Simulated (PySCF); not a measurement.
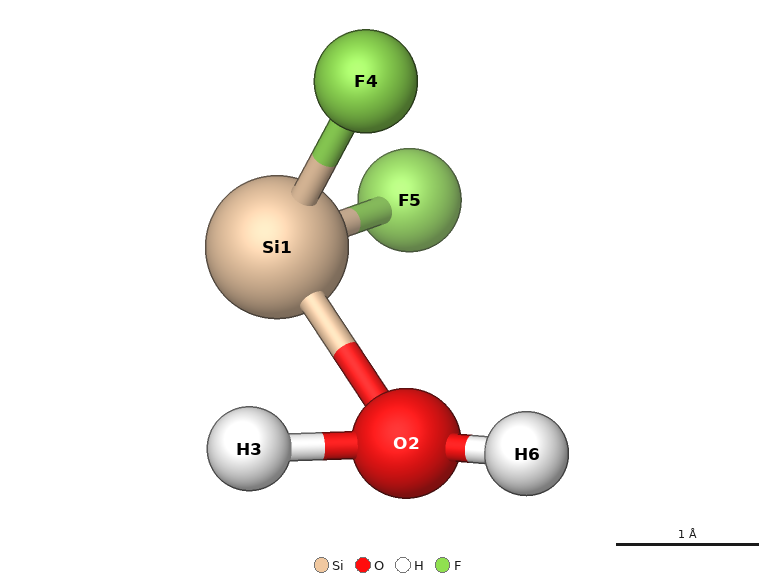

Source: calculation with PySCF.

Orthographic view with a scale bar. Geometry: start.

Give an XYZ file in the frame of the picture: x to the right, y up, z towards the viewer, origin at the mean of the atomic positions.

```xyz
6
F2H2OSi
Si  -0.67   0.46  -0.47
O    0.24  -0.92   0.32
H   -0.87  -0.96   0.60
F   -0.05   1.63   0.47
F    0.26   0.79  -1.74
H    1.09  -1.00   0.81
```

A run of the PBE0-D4/def2-SVP calculation behind this (6 atoms in its input) needed 27 s on 4 threads of Arm Neoverse V2. The host was shared with other jobs.
